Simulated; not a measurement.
## Run report: BSiH3OF, geometry relaxation (part 1 of 2)

The run: geometry relaxation of BSiH3OF, multiplicity 2. Method and program: PBE0/def2-SVP, UKS.

Figures and captions count atoms from 1; the log counts them from 0 in places.

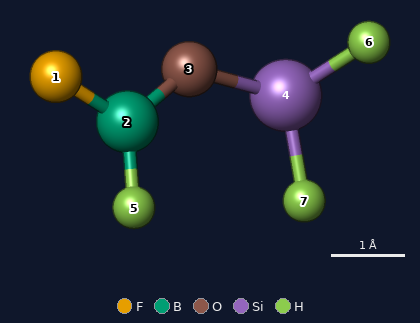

Figure 1. The starting structure (ball-and-stick view, seen at a tilt; atoms are numbered from 1 in the order of the input). Bond lengths as drawn: B–F 1.32 Å, B–H 1.20 Å, B–O 1.34 Å, H–Si 1.48 Å and O–Si 1.66 Å.

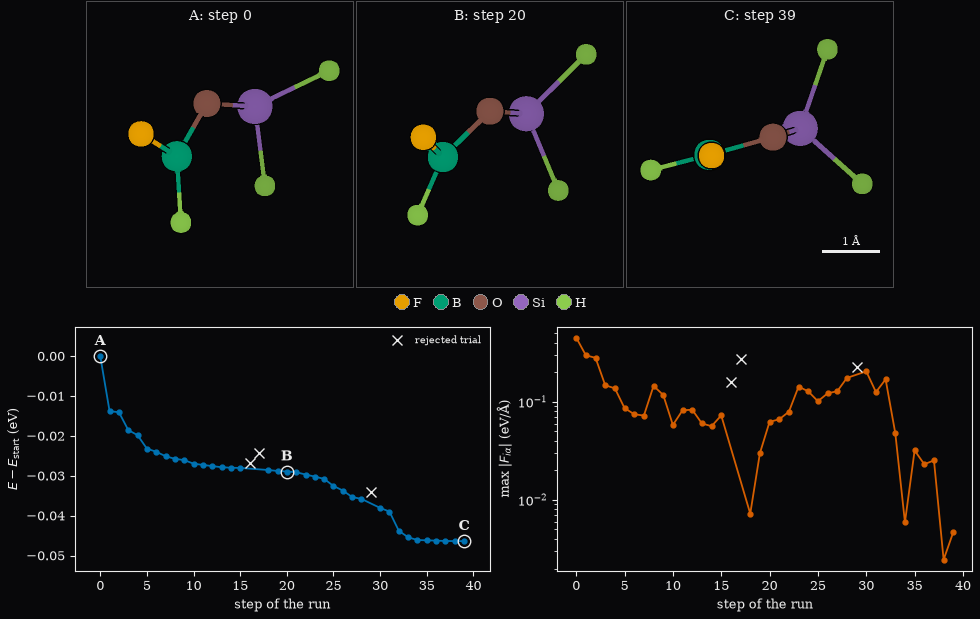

Figure 2. Frames of the relaxation (ball-and-stick view, seen at a tilt) above the curves, on which the letters mark them (the first geometry is step 0 here and step 1 in the log).

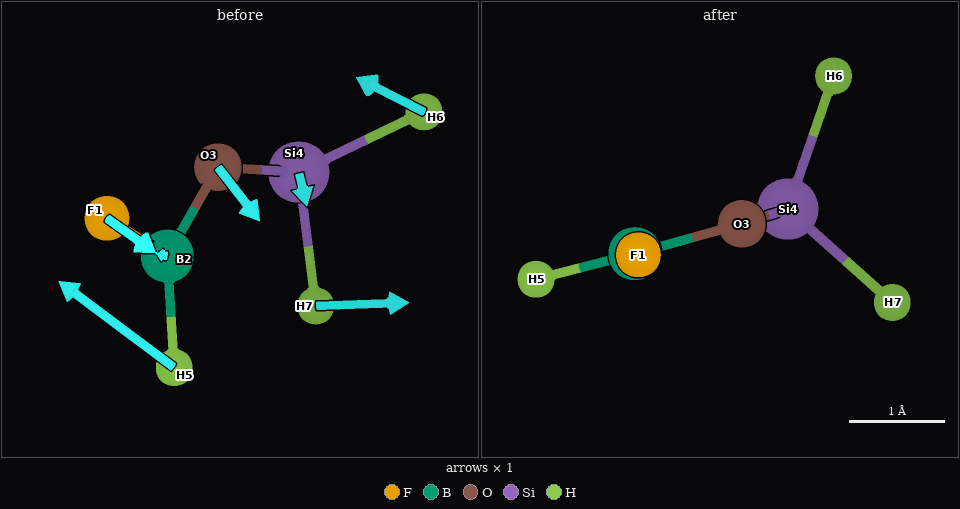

Figure 3. Before (left) and after (right) the relaxation, at one scale (ball-and-stick view, seen at a tilt). The teal arrows give the displacements, at true length. The atom that moves furthest after the best rigid fit is H5 (1.58 Å). By element the largest moves are H 1.58 Å, O 0.78 Å, F 0.72 Å, Si 0.40 Å, B 0.14 Å. Distances before and after: O3–Si4 1.655 → 1.680 Å, Si4–H6 1.481 → 1.495 Å, B2–H5 1.198 → 1.209 Å. Among the angles that change: B2–O3–Si4 134.0° → 137.1°, O3–Si4–H7 110.1° → 107.8°. The energy falls by 0.046 eV in 39 geometry steps. Largest force component: 0.45 eV/Å at the start, 0.0047 eV/Å at the end. The line search rejected the trial steps at points 16, 17, 29 (counted from 0) and went back. (Atoms are counted from 1 in the order of the input.)

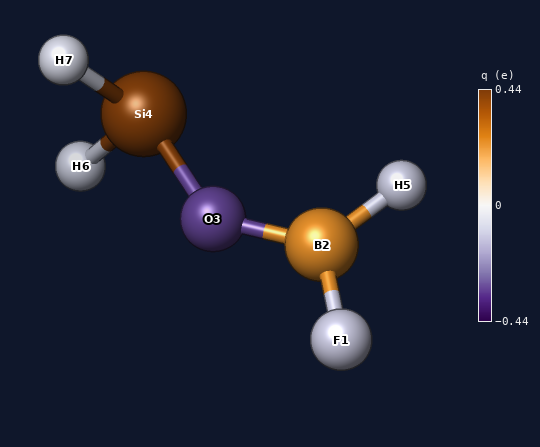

Figure 4. Mulliken charges, as the colour of each atom (ball-and-stick view, seen at a tilt; atoms are numbered from 1 in the order of the input). By element: F −0.11, B +0.24, O −0.31, Si +0.42 and H −0.10 to −0.07 e.

The input that produced these results follows, with the program's output.

**Input file**
```yaml
basis:
  gaussian:
    orbitals: def2-SVP
crystal:
  periodic: [false, false, false]
  atoms:
    - {symbol: F, position_ang: [-1.599400, -1.699200, 1.426100]}
    - {symbol: B, position_ang: [-0.685400, -0.787600, 1.133000]}
    - {symbol: O, position_ang: [-0.487500, -0.477100, -0.157600]}
    - {symbol: Si, position_ang: [0.521000, 0.572800, -0.945400]}
    - {symbol: H, position_ang: [-0.075300, -0.278500, 2.029800]}
    - {symbol: H, position_ang: [-0.317100, 1.531000, -1.702400]}
    - {symbol: H, position_ang: [1.370700, 1.295700, 0.034600]}
magnetization:
  spin_polarized: true
  initial_magnetization: 1
hamiltonian:
  xc: pbe0
relax: {}
```

Launched with:
```bash
dft run run.yaml --threads 1 --pin off --max-ram 3480MiB --events-out events.jsonl --progress --plain --runs-dir runs
```

**Output**
```
The last accepted step is kept in runs//last_step.txt (removed where the run ends without a failure and the disk answers)
Functional definition: PBE0
  name "PBE0"
  parameter a = 0.25
  parameter kappa = 0.804
  parameter beta = 0.06672455060314922
  exchange = (1 - a)*pbe_x(kappa = kappa, mu = beta*pi^2/3) + a*exact_x
  correlation = pbe_c(beta = beta)
782 factors; integrals over basis functions are off by at most 2.9e-4 eV
mean field evaluation 1: about -13349.4194 eV, gradient 3.2e1 eV
mean field evaluation 2: about -13343.3844 eV, gradient 5.2e1 eV
mean field evaluation 4: about -13352.9461 eV, gradient 2.7e0 eV
mean field evaluation 8: about -13353.0056 eV, gradient 5.5e-2 eV
mean field evaluation 16: about -13353.0057 eV, gradient 3.0e-5 eV
mean field -13353.00567983 eV, -490.7139077416 hartree, gradient 3.0e-5 eV, S^2 0.751374; 0 other end points of the search recorded, 0 dependent functions left out
the calculation of the forces begins
reference -13353.00570492 eV, -490.7139086633 hartree; 20, 19 occupied and 55, 56 virtual orbitals, 782 factors
relax step   1: F+E_penalty+E_count = -13353.00567983 eV  Δ(F+E_penalty+E_count) = +0.000e0 eV  max|allowed force component| = 4.507e-1 eV/Å  Δτ_max = 0.0000 Å  (28 SCF iters, accepted)
these checks for a lower state are left out or cut short: starts, cluster_reference, orbital_swaps, neighbouring_geometries, increment
782 factors; integrals over basis functions are off by at most 2.9e-4 eV
mean field -13353.01949623 eV, -490.7144154849 hartree, gradient 9.1e-6 eV, S^2 0.751385; 0 other end points of the search recorded, 0 dependent functions left out
[... from here on the field's lines of each further geometry are left out, up to the last ...]
relax step   2: F+E_penalty+E_count = -13353.01949623 eV  Δ(F+E_penalty+E_count) = -1.382e-2 eV  max|allowed force component| = 2.974e-1 eV/Å  Δτ_max = 0.0342 Å  (32 SCF iters, accepted)
relax step   3: F+E_penalty+E_count = -13353.01974223 eV  Δ(F+E_penalty+E_count) = -2.460e-4 eV  max|allowed force component| = 2.803e-1 eV/Å  Δτ_max = 0.0296 Å  (31 SCF iters, accepted)
relax step   4: F+E_penalty+E_count = -13353.02420476 eV  Δ(F+E_penalty+E_count) = -4.463e-3 eV  max|allowed force component| = 1.475e-1 eV/Å  Δτ_max = 0.1355 Å  (30 SCF iters, accepted)
relax step   5: F+E_penalty+E_count = -13353.02551498 eV  Δ(F+E_penalty+E_count) = -1.310e-3 eV  max|allowed force component| = 1.370e-1 eV/Å  Δτ_max = 0.0322 Å  (32 SCF iters, accepted)
relax step   6: F+E_penalty+E_count = -13353.02887730 eV  Δ(F+E_penalty+E_count) = -3.362e-3 eV  max|allowed force component| = 8.615e-2 eV/Å  Δτ_max = 0.0612 Å  (31 SCF iters, accepted)
relax step   7: F+E_penalty+E_count = -13353.02966587 eV  Δ(F+E_penalty+E_count) = -7.886e-4 eV  max|allowed force component| = 7.469e-2 eV/Å  Δτ_max = 0.0235 Å  (32 SCF iters, accepted)
relax step   8: F+E_penalty+E_count = -13353.03077726 eV  Δ(F+E_penalty+E_count) = -1.111e-3 eV  max|allowed force component| = 7.229e-2 eV/Å  Δτ_max = 0.0427 Å  (32 SCF iters, accepted)
relax step   9: F+E_penalty+E_count = -13353.03143230 eV  Δ(F+E_penalty+E_count) = -6.550e-4 eV  max|allowed force component| = 1.451e-1 eV/Å  Δτ_max = 0.0707 Å  (31 SCF iters, accepted)
relax step  10: F+E_penalty+E_count = -13353.03175758 eV  Δ(F+E_penalty+E_count) = -3.253e-4 eV  max|allowed force component| = 1.174e-1 eV/Å  Δτ_max = 0.0354 Å  (32 SCF iters, accepted)
relax step  11: F+E_penalty+E_count = -13353.03264422 eV  Δ(F+E_penalty+E_count) = -8.866e-4 eV  max|allowed force component| = 5.800e-2 eV/Å  Δτ_max = 0.0438 Å  (31 SCF iters, accepted)
relax step  12: F+E_penalty+E_count = -13353.03296546 eV  Δ(F+E_penalty+E_count) = -3.212e-4 eV  max|allowed force component| = 8.193e-2 eV/Å  Δτ_max = 0.0216 Å  (32 SCF iters, accepted)
relax step  13: F+E_penalty+E_count = -13353.03325353 eV  Δ(F+E_penalty+E_count) = -2.881e-4 eV  max|allowed force component| = 8.298e-2 eV/Å  Δτ_max = 0.0341 Å  (32 SCF iters, accepted)
relax step  14: F+E_penalty+E_count = -13353.03353899 eV  Δ(F+E_penalty+E_count) = -2.855e-4 eV  max|allowed force component| = 6.013e-2 eV/Å  Δτ_max = 0.0540 Å  (31 SCF iters, accepted)
relax step  15: F+E_penalty+E_count = -13353.03366726 eV  Δ(F+E_penalty+E_count) = -1.283e-4 eV  max|allowed force component| = 5.639e-2 eV/Å  Δτ_max = 0.0292 Å  (32 SCF iters, accepted)
relax step  16: F+E_penalty+E_count = -13353.03372120 eV  Δ(F+E_penalty+E_count) = -5.394e-5 eV  max|allowed force component| = 7.256e-2 eV/Å  Δτ_max = 0.0513 Å  (31 SCF iters, accepted)
relax step  17: F+E_penalty+E_count = -13353.03249481 eV  Δ(F+E_penalty+E_count) = +1.226e-3 eV  max|allowed force component| = 1.585e-1 eV/Å  Δτ_max = 0.0930 Å  (31 SCF iters, rejected (line search))
relax step  18: F+E_penalty+E_count = -13353.02992231 eV  Δ(F+E_penalty+E_count) = +3.799e-3 eV  max|allowed force component| = 2.705e-1 eV/Å  Δτ_max = 0.0465 Å  (31 SCF iters, rejected (line search))
relax step  19: F+E_penalty+E_count = -13353.03423721 eV  Δ(F+E_penalty+E_count) = -5.160e-4 eV  max|allowed force component| = 7.245e-3 eV/Å  Δτ_max = 0.0232 Å  (32 SCF iters, accepted)
relax step  20: F+E_penalty+E_count = -13353.03447499 eV  Δ(F+E_penalty+E_count) = -2.378e-4 eV  max|allowed force component| = 2.997e-2 eV/Å  Δτ_max = 0.0469 Å  (31 SCF iters, accepted)
relax step  21: F+E_penalty+E_count = -13353.03461259 eV  Δ(F+E_penalty+E_count) = -1.376e-4 eV  max|allowed force component| = 6.254e-2 eV/Å  Δτ_max = 0.0487 Å  (31 SCF iters, accepted)
relax step  22: F+E_penalty+E_count = -13353.03479140 eV  Δ(F+E_penalty+E_count) = -1.788e-4 eV  max|allowed force component| = 6.625e-2 eV/Å  Δτ_max = 0.0108 Å  (26 SCF iters, accepted)
relax step  23: F+E_penalty+E_count = -13353.03536935 eV  Δ(F+E_penalty+E_count) = -5.779e-4 eV  max|allowed force component| = 7.927e-2 eV/Å  Δτ_max = 0.0757 Å  (31 SCF iters, accepted)
relax step  24: F+E_penalty+E_count = -13353.03589166 eV  Δ(F+E_penalty+E_count) = -5.223e-4 eV  max|allowed force component| = 1.429e-1 eV/Å  Δτ_max = 0.0818 Å  (30 SCF iters, accepted)
relax step  25: F+E_penalty+E_count = -13353.03646334 eV  Δ(F+E_penalty+E_count) = -5.717e-4 eV  max|allowed force component| = 1.275e-1 eV/Å  Δτ_max = 0.0370 Å  (32 SCF iters, accepted)
relax step  26: F+E_penalty+E_count = -13353.03824362 eV  Δ(F+E_penalty+E_count) = -1.780e-3 eV  max|allowed force component| = 1.012e-1 eV/Å  Δτ_max = 0.0887 Å  (31 SCF iters, accepted)
relax step  27: F+E_penalty+E_count = -13353.03937462 eV  Δ(F+E_penalty+E_count) = -1.131e-3 eV  max|allowed force component| = 1.219e-1 eV/Å  Δτ_max = 0.0556 Å  (31 SCF iters, accepted)
relax step  28: F+E_penalty+E_count = -13353.04101080 eV  Δ(F+E_penalty+E_count) = -1.636e-3 eV  max|allowed force component| = 1.281e-1 eV/Å  Δτ_max = 0.0924 Å  (31 SCF iters, accepted)
relax step  29: F+E_penalty+E_count = -13353.04148745 eV  Δ(F+E_penalty+E_count) = -4.766e-4 eV  max|allowed force component| = 1.750e-1 eV/Å  Δτ_max = 0.0642 Å  (31 SCF iters, accepted)
relax step  30: F+E_penalty+E_count = -13353.03973883 eV  Δ(F+E_penalty+E_count) = +1.749e-3 eV  max|allowed force component| = 2.257e-1 eV/Å  Δτ_max = 0.2000 Å  (30 SCF iters, rejected (line search))
relax step  31: F+E_penalty+E_count = -13353.04374488 eV  Δ(F+E_penalty+E_count) = -2.257e-3 eV  max|allowed force component| = 2.041e-1 eV/Å  Δτ_max = 0.0975 Å  (31 SCF iters, accepted)
relax step  32: F+E_penalty+E_count = -13353.04466246 eV  Δ(F+E_penalty+E_count) = -9.176e-4 eV  max|allowed force component| = 1.255e-1 eV/Å  Δτ_max = 0.0975 Å  (31 SCF iters, accepted)
relax step  33: F+E_penalty+E_count = -13353.04947044 eV  Δ(F+E_penalty+E_count) = -4.808e-3 eV  max|allowed force component| = 1.693e-1 eV/Å  Δτ_max = 0.1498 Å  (30 SCF iters, accepted)
relax step  34: F+E_penalty+E_count = -13353.05110802 eV  Δ(F+E_penalty+E_count) = -1.638e-3 eV  max|allowed force component| = 4.798e-2 eV/Å  Δτ_max = 0.0335 Å  (31 SCF iters, accepted)
relax step  35: F+E_penalty+E_count = -13353.05179319 eV  Δ(F+E_penalty+E_count) = -6.852e-4 eV  max|allowed force component| = 5.909e-3 eV/Å  Δτ_max = 0.0242 Å  (32 SCF iters, accepted)
relax step  36: F+E_penalty+E_count = -13353.05186627 eV  Δ(F+E_penalty+E_count) = -7.308e-5 eV  max|allowed force component| = 3.195e-2 eV/Å  Δτ_max = 0.0298 Å  (32 SCF iters, accepted)
relax step  37: F+E_penalty+E_count = -13353.05194491 eV  Δ(F+E_penalty+E_count) = -7.864e-5 eV  max|allowed force component| = 2.309e-2 eV/Å  Δτ_max = 0.0225 Å  (32 SCF iters, accepted)
relax step  38: F+E_penalty+E_count = -13353.05203176 eV  Δ(F+E_penalty+E_count) = -8.684e-5 eV  max|allowed force component| = 2.527e-2 eV/Å  Δτ_max = 0.0082 Å  (26 SCF iters, accepted)
relax step  39: F+E_penalty+E_count = -13353.05205474 eV  Δ(F+E_penalty+E_count) = -2.299e-5 eV  max|allowed force component| = 2.464e-3 eV/Å  Δτ_max = 0.0053 Å  (25 SCF iters, accepted)
the calculation of the forces begins
reference -13353.05209023 eV, -490.7156132921 hartree; 20, 19 occupied and 55, 56 virtual orbitals, 782 factors
relax step  40: F+E_penalty+E_count = -13353.05206479 eV  Δ(F+E_penalty+E_count) = -1.005e-5 eV  max|allowed force component| = 4.694e-3 eV/Å  Δτ_max = 0.0112 Å  (26 SCF iters, accepted)
782 factors; integrals over basis functions are off by at most 4.2e-4 eV
mean field evaluation 288: about -13353.0521 eV, gradient 1.0e-5 eV
mean field -13353.05206479 eV, -490.7156123574 hartree, gradient 1.0e-5 eV, S^2 0.751421; 1 other end points of the search recorded, 0 dependent functions left out
the calculation of the forces begins
reference -13353.05209023 eV, -490.7156132921 hartree; 20, 19 occupied and 55, 56 virtual orbitals, 782 factors
Total energy: -13353.05209023 eV, -490.7156132921 hartree
Atom 0 at    -1.856777    -1.212142     1.683121 Å, force    -0.000273     0.001876     0.000230 eV/Å
Atom 1 at    -0.671549    -0.936803     1.164179 Å, force     0.004431    -0.004694    -0.002720 eV/Å
Atom 2 at    -0.581379     0.088720     0.300349 Å, force    -0.000125     0.000003     0.001817 eV/Å
Atom 3 at     0.622059     0.833677    -0.605316 Å, force    -0.000824     0.000854    -0.000001 eV/Å
Atom 4 at     0.275744    -1.615887     1.486141 Å, force    -0.003142     0.003351    -0.000211 eV/Å
Atom 5 at     0.231956     0.739835    -2.045205 Å, force     0.000064    -0.000369     0.001112 eV/Å
Atom 6 at     0.706946     2.259698    -0.165168 Å, force    -0.000130    -0.001022    -0.000226 eV/Å
Dipole moment:     0.330845     0.114319    -0.175069 e Å
```

**Trajectory as extended XYZ (Å, eV, eV/Å), 30 of the 40 frames kept, from step=1 to step=40**
```
7
Properties=species:S:1:pos:R:3:forces:R:3 step=1 energy=-13353.00568
F    -1.5994   -1.6992    1.4261    0.0307   0.0209  -0.0236
B    -0.6854   -0.7876    1.1330   -0.2199  -0.2673   0.0051
O    -0.4875   -0.4771   -0.1576   -0.4388  -0.3677   0.2402
Si    0.5210    0.5728   -0.9454    0.4507   0.2651  -0.4295
H    -0.0753   -0.2785    2.0298    0.1470   0.1273   0.2014
H    -0.3171    1.5310   -1.7024   -0.1431   0.1233  -0.1769
H     1.3707    1.2957    0.0346    0.1734   0.0984   0.1834
7
Properties=species:S:1:pos:R:3:forces:R:3 step=2 energy=-13353.01950
F    -1.6048   -1.7060    1.4267    0.0550  -0.0142  -0.0172
B    -0.6847   -0.7995    1.1395   -0.1631  -0.0173   0.0055
O    -0.4994   -0.4666   -0.1504   -0.2419  -0.1989   0.1970
Si    0.5196    0.5849   -0.9458    0.2974   0.1602  -0.2594
H    -0.0712   -0.2896    2.0448    0.0725  -0.0004   0.0508
H    -0.3188    1.5316   -1.7366   -0.0306   0.0267  -0.0176
H     1.3863    1.3023    0.0400    0.0107   0.0438   0.0410
7
Properties=species:S:1:pos:R:3:forces:R:3 step=4 energy=-13353.02420
F    -1.6168   -1.7149    1.4065   -0.1367  -0.0905   0.0318
B    -0.6987   -0.7991    1.1599    0.0492  -0.0377   0.1384
O    -0.5802   -0.3417   -0.0950    0.0581  -0.0453  -0.0789
Si    0.5408    0.5857   -0.9295   -0.1475   0.1071  -0.0748
H    -0.0091   -0.4191    2.0764    0.0480   0.0374   0.0142
H    -0.2756    1.4571   -1.8286    0.1125   0.0248  -0.0461
H     1.3667    1.3892    0.0284    0.0164   0.0043   0.0153
7
Properties=species:S:1:pos:R:3:forces:R:3 step=5 energy=-13353.02551
F    -1.6318   -1.7159    1.4017   -0.0445   0.0044  -0.0228
B    -0.7008   -0.8055    1.1682   -0.0172  -0.0793   0.0916
O    -0.5707   -0.3308   -0.0803    0.0386  -0.0514  -0.0473
Si    0.5423    0.5937   -0.9297   -0.1370   0.0395  -0.0554
H    -0.0120   -0.4456    2.0912    0.0682   0.0448   0.0452
H    -0.2755    1.4487   -1.8410    0.0867   0.0349  -0.0430
H     1.3754    1.4126    0.0080    0.0052   0.0070   0.0317
```

Timing: the run behind this (7 atoms in its input) took 89 s of wall time on one thread of Intel Xeon 6975P-C (Granite Rapids). The host was shared with other jobs. The program was a development build.
